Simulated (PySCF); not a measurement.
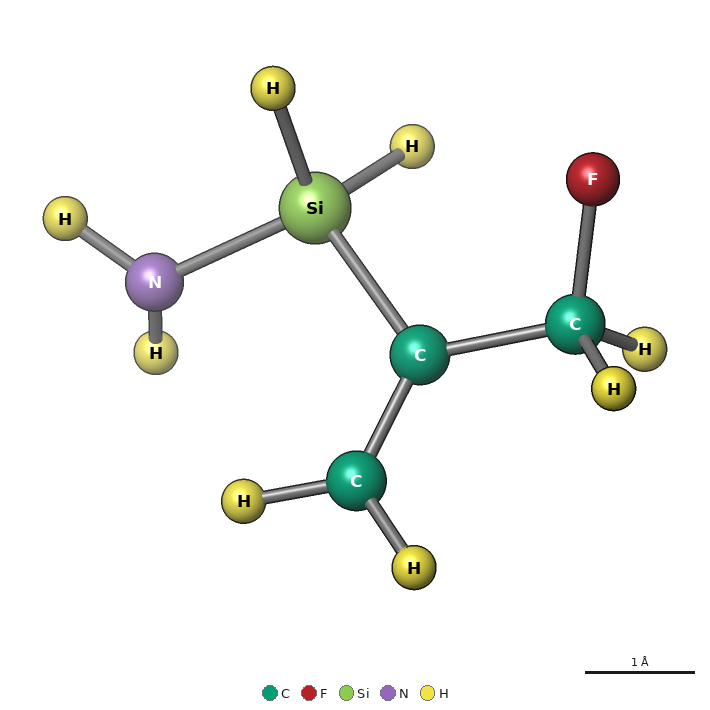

Depth is shown by fading: the farther an atom, the more it takes the colour of the background. The geometry was computed by an optimisation with PBE0-D3(BJ)/def2-SVP. No frequency run is at hand to confirm it as a minimum. Masses are those of the most abundant isotopes; constants are for the rigid equilibrium geometry.

**What kind of rotor is it, and what are its rotational constants in cm⁻¹?**

An asymmetric top (C1): A = 0.152, B = 0.0624, C = 0.0463 cm⁻¹. Ray's parameter κ is −0.70, nearer the prolate limit.

The PBE0-D3(BJ)/def2-SVP geometry optimisation behind this (14 atoms in its input) took 3.5 min on one thread of Arm Neoverse V1, with a peak memory of 0.49 GiB. The host was shared, so the time is rough.
